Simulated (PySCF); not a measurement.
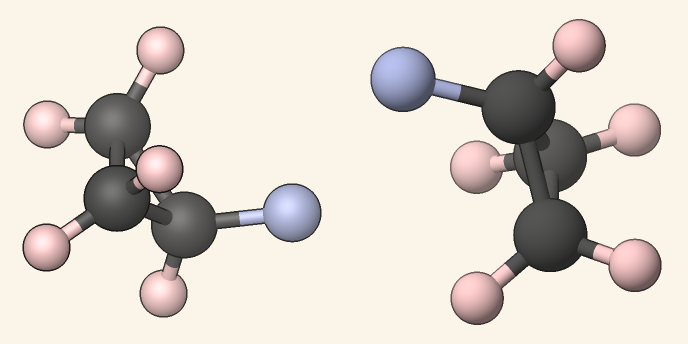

Both panels show the same species. Colours: fluorine light blue, carbon dark grey, hydrogen pink.

The geometry was computed by an optimisation with PBE0-D3(BJ)/def2-SVP. No frequency run is at hand to confirm it as a minimum.

Question: What is the molecular formula?

Answer: C₃H₅F, 9 atoms: 3 carbon, 5 hydrogen and 1 fluorine.

Question: What is its SMILES?

Answer: FC1CC1

Question: Give the symmetry (Schoenflies symbol).

Answer: Cs.

Question: Name some functional groups or characteristic bonds that it holds.

Answer: Among them: C–F bond.

Question: Describe its rings.

Answer: Independent rings (smallest set): 1 of 3 members.

The PBE0-D3(BJ)/def2-SVP geometry optimisation behind this (9 atoms in its input) took 5.4 s of wall time on one thread (processor not recorded).
